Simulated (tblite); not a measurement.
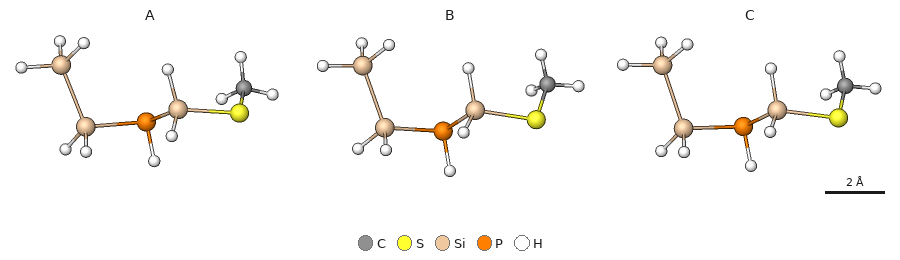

3 geometries from one relaxation of CH11PSSi3, in shuffled order. The picture is a ball-and-stick view, seen face on.

These are results of GFN2-xTB geometry optimisation, gas phase in tblite, not measurements. 

> Put them in the order of the run, from the start to the converged end.

B, C, A. They are steps 0, 36, 81, at +3.84 kcal/mol, +0.41 kcal/mol relative to the last. Over 81 geometry steps the energy falls by 3.84 kcal/mol. The atom that moves furthest after the best rigid fit is an H atom (0.47 Å). By element the largest moves are H 0.47 Å, S 0.35 Å, P 0.35 Å, Si 0.22 Å, C 0.20 Å. Some distances before and after: H–Si 1.496 → 1.463 Å, H–P 1.400 → 1.377 Å, P–Si 2.220 → 2.241 Å, Si–Si 2.295 → 2.317 Å. Among the angles between lasting bonds that change: P–Si–H 110.5° → 116.8°, S–Si–H 108.8° → 103.0°, P–Si–Si 114.4° → 109.1°. Among other motions, groups turn about S–Si by about 25°. The run took 1.4 s on 1 thread of Arm Neoverse N1, with other jobs on the host.
